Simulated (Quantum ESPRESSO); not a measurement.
# Band structure of MoSeS

A single layer of MoSeS with a hexagonal cell, 3.2 Å from its lowest to its highest nuclei; a = 3.252 Å in the plane. These bands were computed with PBE in Quantum ESPRESSO (a plane-wave cutoff of 1415 eV). Dots are the computed points. Zero is the top of the valence band.

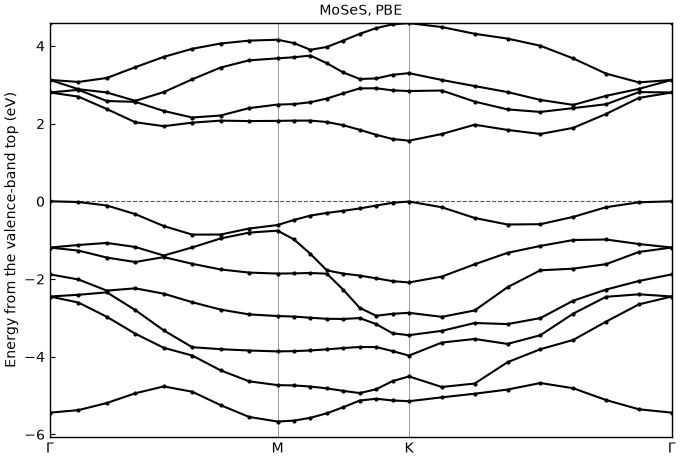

Along this path the valence-band top lies at Γ and the conduction-band bottom at K. The gap is 1.56 eV, only 6 meV less than the smallest vertical one. Another maximum, at K, lies only 6 meV lower. The uppermost set of filled bands, seven in number, spans 5.7 eV on these lines. PBE as a rule gives too small a gap, so the measured one is probably larger. Spin–orbit coupling isn't included.

| point | highest filled (eV) | lowest empty (eV) | difference (eV) |
| --- | --- | --- | --- |
| Γ | 0.00 | 2.80 | 2.80 |
| M | −0.61 | 2.07 | 2.68 |
| K | −0.01 | 1.56 | 1.57 |

Measured cost of this study's runs, whether or not they are used above (Quantum ESPRESSO's pw.x, PBE, MoSeS, 3 atoms, cutoff 104 Ry), all on 4 MPI ranks of Arm Neoverse V1, shared host:

| run | k-mesh | wall time |
| --- | --- | --- |
| SCF | 12×12×1 | 49 s |
| bands at fixed density | – | 17 s |

Each time is that of one step. Some steps read the files of earlier runs, which need not all be listed here.

[This study's Quantum ESPRESSO runs used version 7.5.]
